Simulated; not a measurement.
A series of calculations on C$_{4}$H$_{9}$N

## 1. Relaxation

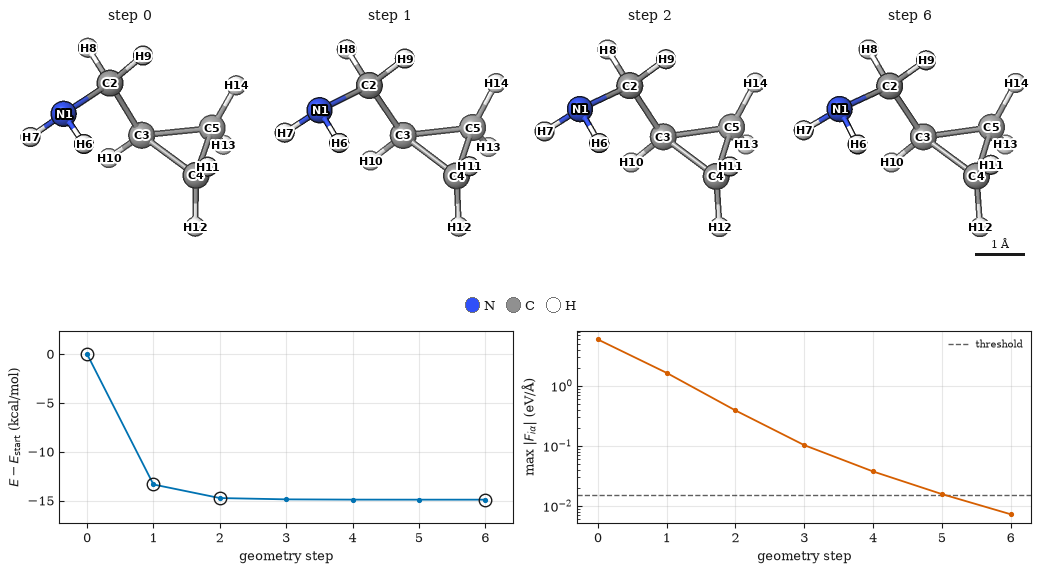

Frames of a relaxation of C$_{4}$H$_{9}$N, marked on the history of the run. Style: ball-and-stick. Shown at a tilt.

The run was meant to prepare an end point of a later path (torsion) calculation, from a guessed geometry; whether the relaxed structure still is that end point isn't judged here.

Theory: RKS PBE0-D4/def2-SVP. Set-up: no spin polarisation; force threshold 0.015 eV/Å; at most 40 steps.

What happens along the run?

Answer. The atom that moves furthest after the best rigid fit is H7 (0.20 Å). By element the largest moves are H 0.20 Å, N 0.13 Å, C 0.08 Å. Near-neighbour distances that change, for instance: C4–H11 1.013 → 1.095 Å, N1–H6 0.940 → 1.019 Å, C3–C4 1.574 → 1.502 Å, C3–H10 1.059 → 1.097 Å. Among the angles between lasting bonds that change: N1–C2–C3 108.2° → 115.9°, C3–C4–H12 112.1° → 118.9°, C3–C2–H9 114.6° → 108.6°. After 6 geometry steps the energy has fallen by 14.9 kcal/mol. The largest force component goes from 5.9 to 0.0073 eV/Å. The run took 18 s on 2 threads of Intel(R) Xeon(R) Platinum 8488C (Sapphire Rapids) (shared host), peak memory 0.28 GiB. From step 0 to 1: H7 moves most (0.16 Å), energy −13.3 kcal/mol. From step 1 to 2: H13 moves most (0.07 Å), energy −1.39 kcal/mol. From step 2 to 6: H6 moves most (0.05 Å), energy −0.17 kcal/mol.

```csv
step,"E − E(0), kcal/mol","largest force component, eV/Å"
0,0.00,5.8936
1,-13.34,1.6383
2,-14.73,0.3886
3,-14.87,0.1028
4,-14.89,0.0375
5,-14.90,0.0158
6,-14.90,0.0073
```

## 2. Relaxation

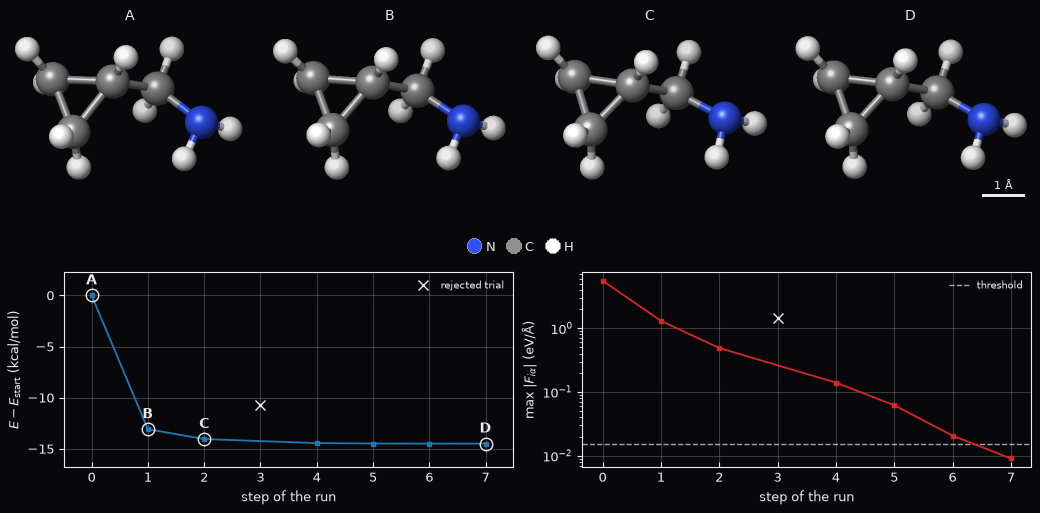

Frames of a relaxation of C$_{4}$H$_{9}$N, marked on the history of the run. A ball-and-stick model, seen at a tilt.

The run was meant to prepare an end point of a later path (torsion) calculation, from a guessed geometry; whether the relaxed structure still is that end point isn't judged here.

Theory: RKS PBE0-D4/def2-SVP.

The input:
```yaml
crystal:
  periodic: [false, false, false]
  atoms:
    - { symbol: "N", position_ang: [-0.0466, 0.798, 1.9352] }
    - { symbol: C, position_ang: [-0.1053, 1.1181, 0.4949] }
    - { symbol: C, position_ang: [-1.12109, 2.21143, 0.29797] }
    - { symbol: C, position_ang: [-2.63566, 1.78301, 0.33605] }
    - { symbol: C, position_ang: [-1.97299, 2.22971, -0.96726] }
    - { symbol: H, position_ang: [0.5559, 0.0977, 2.1083] }
    - { symbol: H, position_ang: [-0.9861, 0.5077, 2.2109] }
    - { symbol: H, position_ang: [0.85383, 1.41602, 0.0889] }
    - { symbol: H, position_ang: [-0.34805, 0.17319, -0.00899] }
    - { symbol: H, position_ang: [-0.8089, 3.12426, 0.73516] }
    - { symbol: H, position_ang: [-2.89541, 0.81968, 0.51098] }
    - { symbol: H, position_ang: [-3.27185, 2.54528, 0.82472] }
    - { symbol: H, position_ang: [-2.15079, 3.23014, -1.39213] }
    - { symbol: H, position_ang: [-1.80088, 1.45436, -1.67778] }
basis:
  gaussian: { orbitals: def2-SVP }
hamiltonian:
  xc: pbe0
  dispersion: d4
relax:
  f_tol: 0.015
  max_steps: 40
output:
  orbitals: {}
```

Command:
```bash
dft run input.yaml --threads 2 --pin off --max-ram 3072MiB --backend cpu --events-out ev --progress --plain --runs-dir out
```

Q: What happens along the run?

A: The energy falls by 14.5 kcal/mol in 6 accepted moves (7 points after the start). The largest force component goes from 5.6 to 0.0091 eV/Å. The line search rejected the trial step at point 3 of the run, counted from 0. The largest move after the best rigid fit is that of H7, 0.23 Å. By element the largest moves are H 0.23 Å, C 0.09 Å, N 0.09 Å. Some distances before and after: C4–H11 1.013 → 1.095 Å, N1–H6 0.940 → 1.017 Å, C3–C4 1.574 → 1.503 Å, C3–H10 1.059 → 1.095 Å. Bond angles that change, for instance: N1–C2–H9 105.7° → 114.8°, C3–C2–H9 114.6° → 108.0°, C3–C4–H12 112.1° → 118.6°. Cost: 20 s on 2 threads of Intel(R) Xeon(R) Platinum 8488C (Sapphire Rapids), on a shared host, peak memory 0.28 GiB. From step 0 to 1: H7 moves most (0.12 Å), energy −13.1 kcal/mol. From step 1 to 2: H7 moves most (0.20 Å), energy −0.96 kcal/mol. From step 2 to 7: H7 moves most (0.09 Å), energy −0.45 kcal/mol.

## 3. Path

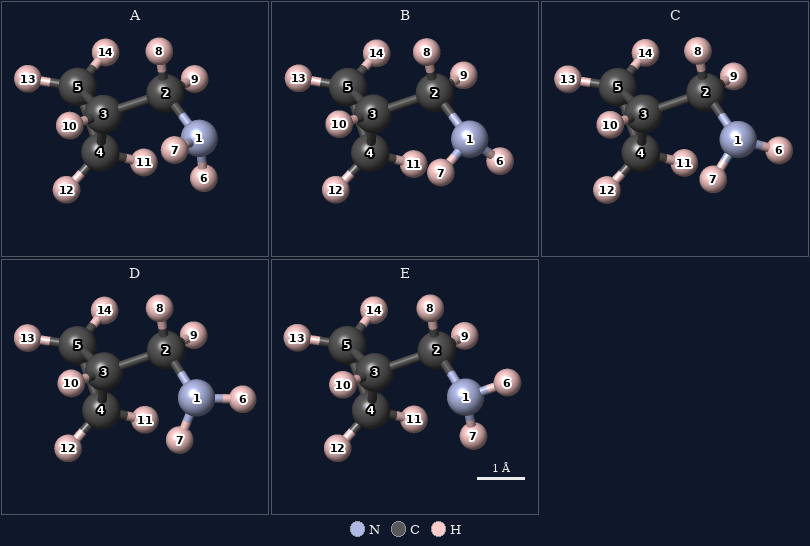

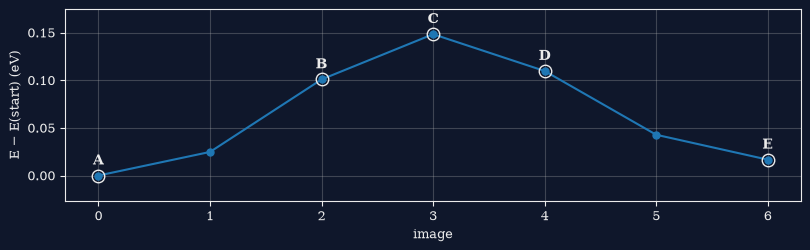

A nudged-elastic-band calculation for C4H9N. Images are numbered from 0 (start) to 6 (end). Frames A to E are images 0, 2, 3, 4, 6. A ball-and-stick model, seen from a free direction.

Computed with RKS PBE0-D4/def2-SVP. Run with 5 movable images; climbing image; force threshold 0.05 eV/Å; iteration limit 60; starting path through a guess of the saddle point.

**What happens along the path, and what is the barrier?**

The motion is a rotation about the N1–C2 bond by about 125°. No bond forms or breaks between the ends. Bond angles that change up to the highest image, for instance: N1–C2–C3 115.9° → 113.4°, N1–C2–H9 108.5° → 110.9°. Forward barrier 0.148 eV, backward barrier 0.132 eV, with image 3 at the top; the reaction energy is +0.017 eV. The band converged in 6 iterations. The largest component of the band force went from 10 to 0.031 eV/Å. The climbing image converged on the top of the path. Its vibrational analysis gives one imaginary mode (322i cm⁻¹), as a transition state must have.

Cost: 81 s on 2 threads of Intel(R) Xeon(R) Platinum 8488C (Sapphire Rapids), with other jobs on the host, peak memory 0.28 GiB.
